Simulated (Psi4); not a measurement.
# AgBr (silver bromide) at wB97X/def2-TZVPPD (core potential)

Aim: the energy change on altering one bond length of AgBr (silver bromide) at wB97X/def2-TZVPPD (core potential), from 2 runs. 

The results are computed with Psi4 1.11.

1 further run of the same task is left out (set aside as unsound or not needed).

**1. The structure to begin with**

AgBr has 2 atoms, charge 0, and is taken as a singlet. SMILES: `[Br][Ag]`. The coordinates come from a PBE0-D4/def2-TZVP relaxation.

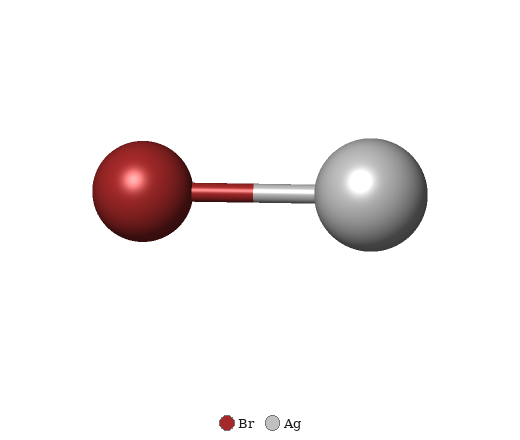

Viewed from a chosen angle; bromine red, silver light grey.

**2. The energy at wB97X/def2-TZVPPD (core potential)**

run.py

```python
import psi4

psi4.set_memory('1600 MB')
psi4.set_num_threads(1)
psi4.core.set_output_file('agbr.out', False)

m = psi4.geometry("""
0 1
Br     1.96531517    -0.74341826     0.98095683
Ag    -1.90956825     0.62965674    -0.97320895
units bohr
symmetry c1
""")

psi4.set_options(dict(puream=True, e_convergence=1e-09, d_convergence=1e-08, scf_type='pk', dft_radial_points=99, dft_spherical_points=590))

E, wfn = psi4.energy("wb97x/def2-TZVPPD", molecule=m, return_wfn=True)
psi4.oeprop(wfn, "QUADRUPOLE", "DIPOLE", "LOWDIN_CHARGES")
print('E =', round(E, 9))
```

Command:

```bash
$ python run.py
```

agbr.out:

```text
[...]
    !!!  WARNING: ECP capability is in beta. Please check occupations closely.  !!!
[...]
  Running in c1 symmetry.
[...]
  Nuclear repulsion =  146.096271574154770
[...]
  Multiplicity = 1
[...]
  Nalpha       = 27
  Nbeta        = 27
[...]
    Number of basis functions: 113
[...]
   @RKS iter   1: -2720.81612306420402   -1.53465e+00   1.36775e-02 ADIIS/DIIS
[...]
   @RKS iter  12: -2721.23777650384864   -4.77485e-11   9.96286e-09 DIIS
[...]
    Orbital Energies [Eh]
    ---------------------
    Doubly Occupied:
       1A   -482.577908     2A    -62.455360     3A    -56.270953
       4A    -56.268946     5A    -56.268946     6A     -8.734100
       7A     -6.563750     8A     -6.557357     9A     -6.557357
      10A     -3.879120    11A     -2.688741    12A     -2.686939
      13A     -2.686939    14A     -2.681945    15A     -2.681942
      16A     -2.481412    17A     -2.478599    18A     -2.478599
      19A     -0.835642    20A     -0.498870    21A     -0.487416
      22A     -0.487416    23A     -0.476482    24A     -0.476482
      25A     -0.373296    26A     -0.349087    27A     -0.349087
[...]
  @RKS Final Energy: -2721.23777650384864
   => Energetics <=
    Nuclear Repulsion Energy =            146.0962715741547697
    One-Electron Energy =               -4136.5844523062487497
    Two-Electron Energy =                1351.2369658668349075
    DFT Exchange-Correlation Energy =     -81.9865616385897908
    Empirical Dispersion Energy =           0.0000000000000000
    VV10 Nonlocal Energy =                  0.0000000000000000
    Total Energy =                      -2721.2377765038486359
[...]
 Multipole Moments:
 ------------------------------------------------------------------------------------
     Multipole            Electronic (a.u.)      Nuclear  (a.u.)        Total (a.u.)
 ------------------------------------------------------------------------------------
 L = 1.  Multiply by 2.5417464519 to convert [e a0] to [Debye]
 Dipole X            :         -0.0000000           -0.0000000           -0.0000000
 Dipole Y            :         -0.0000003            0.0000000           -0.0000003
 Dipole Z            :        -57.2501446           54.9240003           -2.3261443
 Magnitude           :                                                    2.3261443
 L = 2.  Multiply by 1.3450342976 to convert [e a0^2] to [Debye ang]
 Quadrupole XX       :        -28.2376580            0.0000000          -28.2376580
 Quadrupole XY       :          0.0000000            0.0000000            0.0000000
[...]
```

The script printed:

```text
E = -2721.237776504
```

Run time: 16 s. Hardware: 1 thread of AMD EPYC 7R13 (Zen 3), shared host; peak memory 0.81 GiB.

**3. The distorted shape at the same level**

job.in

```
memory 1600 mb

molecule molecule1 {
  Br
  Ag 1 R2

  R2 = 2.77
  symmetry c1
  no_reorient
  no_com
}

set basis def2-TZVPPD
set reference rks
set puream true
set e_convergence 1e-09
set d_convergence 1e-08
set scf_type pk
set dft_radial_points 99
set dft_spherical_points 590

e_tot, wfn = energy("wb97x", return_wfn=True)
oeprop(wfn, "WIBERG_LOWDIN_INDICES", "LOWDIN_CHARGES", "MULLIKEN_CHARGES")
```

Command:

```bash
$ psi4 -n 1 job.in job.out
```

job.out:

```text
[...]
    !!!  WARNING: ECP capability is in beta. Please check occupations closely.  !!!
[...]
  Running in c1 symmetry.
[...]
  Nuclear repulsion =  127.040738301642605
[...]
  Multiplicity = 1
[...]
  Nalpha       = 27
  Nbeta        = 27
[...]
    Number of basis functions: 113
[...]
   @RKS iter   1: -2720.79229361745365   -1.61336e+00   1.36646e-02 DIIS/ADIIS
[...]
   @RKS iter  13: -2721.22277515793712   -1.27329e-11   6.11923e-09 DIIS
[...]
    Orbital Energies [Eh]
    ---------------------
    Doubly Occupied:
       1A   -482.563978     2A    -62.441129     3A    -56.256923
       4A    -56.254679     5A    -56.254679     6A     -8.719288
       7A     -6.549217     8A     -6.542391     9A     -6.542391
      10A     -3.889100    11A     -2.674005    12A     -2.672221
      13A     -2.672221    14A     -2.666898    15A     -2.666895
      16A     -2.490118    17A     -2.490118    18A     -2.489098
      19A     -0.811604    20A     -0.494399    21A     -0.491079
      22A     -0.491079    23A     -0.489633    24A     -0.489633
      25A     -0.360015    26A     -0.337412    27A     -0.337412
[...]
  @RKS Final Energy: -2721.22277515793712
   => Energetics <=
    Nuclear Repulsion Energy =            127.0407383016426053
    One-Electron Energy =               -4098.8488820970451343
    Two-Electron Energy =                1332.5461529503756992
    DFT Exchange-Correlation Energy =     -81.9607843129101354
    Empirical Dispersion Energy =           0.0000000000000000
    VV10 Nonlocal Energy =                  0.0000000000000000
    Total Energy =                      -2721.2227751579371215
[...]
 Multipole Moments:
 ------------------------------------------------------------------------------------
     Multipole            Electronic (a.u.)      Nuclear  (a.u.)        Total (a.u.)
 ------------------------------------------------------------------------------------
 L = 1.  Multiply by 2.5417464519 to convert [e a0] to [Debye]
 Dipole X            :          0.0000002            0.0000000            0.0000002
 Dipole Y            :          0.0000001            0.0000000            0.0000001
 Dipole Z            :         66.0422246          -63.1623507            2.8798739
 Magnitude           :                                                    2.8798739
[...]
  Mulliken Charges: (a.u.)
   Center  Symbol    Alpha    Beta     Spin     Total
       1    BR    17.74660 17.74660  0.00000 -0.49321
       2    AG     9.25340  9.25340  0.00000  0.49321
   Total alpha = 27.00000, Total beta = 27.00000, Total charge =  0.00000
  Lowdin Charges: (a.u.)
   Center  Symbol    Alpha    Beta     Spin     Total
       1    BR    17.74416 17.74416  0.00000 -0.48831
       2    AG     9.25584  9.25584  0.00000  0.48831
  Total alpha = 27.00000, Total beta = 27.00000, Total charge =  0.00000
[...]
```

It took 15 s on 1 thread of AMD EPYC 7R13 (Zen 3), shared host; peak memory 0.8 GiB.

**4. Results**

Level: wB97X/def2-TZVPPD (core potential).

| quantity | value |
| --- | --- |
| first shape: total energy | -2721.23778 Eh |
| first shape: dipole moment | 5.91 D |
| first shape: HOMO energy | -9.50 eV |
| first shape: LUMO energy | -1.22 eV |
| first shape: HOMO–LUMO gap | 8.28 eV |
| distorted shape: total energy | -2721.22278 Eh |
| distorted shape: dipole moment | 7.32 D |
| distorted shape: HOMO energy | -9.18 eV |
| distorted shape: LUMO energy | -1.75 eV |
| distorted shape: HOMO–LUMO gap | 7.43 eV |
| energy change with the Br1–Ag2 bond stretched from 2.409 to 2.770 Å | 0.408 eV |

In words: With the Br1–Ag2 bond stretched from 2.409 to 2.770 Å the energy rises by 0.41 eV (39.4 kJ/mol). The first shape isn't relaxed at this level, so the change isn't measured from a minimum.
